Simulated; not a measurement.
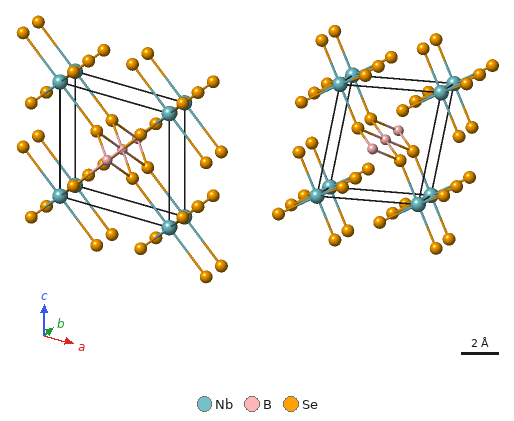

Two geometries of solid NbBSe$_{4}$ (built on the CuTeO4-65 type type), drawn at one scale. One is the start of a relaxation, the other its converged end. A ball-and-stick model of the cell of the calculation, seen slightly off an axis.

Level of theory: DFT, PBEsol, plane waves, PAW. Settings: plane-wave cutoff 420 eV; k-point mesh 4 × 6 × 4; occupations fermi dirac; smearing width 0.03 eV; no spin polarisation; cell and atoms relaxed; force threshold 0.01 eV/Å; at most 120 steps.

Q: Which one is relaxed?

A: The right one is the relaxed one. The largest moves relative to the cell, 0.57 Å, are those of Se atoms. Nb and B stay in place. The volume changes by −21.9 %, with a 6.356 → 5.715 Å (−10.1 %), b 3.758 → 3.182 Å (−15.3 %), c 6.356 → 6.411 Å (+0.9 %), β 103.9° → 80.9°. Near-neighbour distances that change, for instance: Se–Se 5.069 → 2.810 Å, Se–Se 2.996 → 3.960 Å, Nb–Se 3.380 → 2.613 Å, Nb–Nb 3.758 → 3.182 Å. Bond angles that change, for instance: Se–Nb–Se 102.9° → 77.6°, Nb–Se–Nb 102.9° → 77.6°, Se–Nb–Se 77.1° → 102.4°. The space group stays P2/m (No. 10). After 20 accepted moves (23 points after the start) the energy has fallen by 648 meV per atom. Largest force component: 2.5 eV/Å at the start, 0.0015 eV/Å at the end. The pressure goes from −3.46 to 0.00 GPa. The line search rejected the trial step at point 15 of the run. At 2 points the geometry stayed and the basis and grid were re-selected for the new cell (energy shift of 0.9 meV per atom at most each time). Cost: 6.1 min on 2 threads of Arm Neoverse N1, on a shared host, peak memory 0.57 GiB.
